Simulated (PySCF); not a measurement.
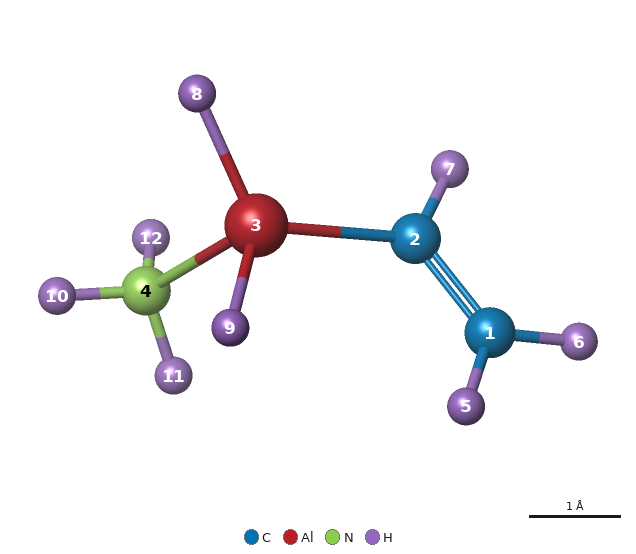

The geometry was computed by an optimisation with PBE0-D3(BJ)/def2-SVP. No frequency run is at hand to confirm it as a minimum.

Give the bond lengths.

```json
{"bond": "C1–C2", "length (Å)": "1.343"}
{"bond": "C1–H5", "length (Å)": "1.099"}
{"bond": "C1–H6", "length (Å)": "1.099"}
{"bond": "C2–Al3", "length (Å)": "1.976"}
{"bond": "C2–H7", "length (Å)": "1.102"}
{"bond": "Al3–N4", "length (Å)": "2.078"}
{"bond": "Al3–H8", "length (Å)": "1.607"}
{"bond": "Al3–H9", "length (Å)": "1.608"}
{"bond": "N4–H10", "length (Å)": "1.021"}
{"bond": "N4–H11", "length (Å)": "1.021"}
{"bond": "N4–H12", "length (Å)": "1.021"}
```

Time and hardware: the PBE0-D3(BJ)/def2-SVP geometry optimisation behind this (12 atoms in its input) took 32 s (wall time) on one thread (processor not recorded).
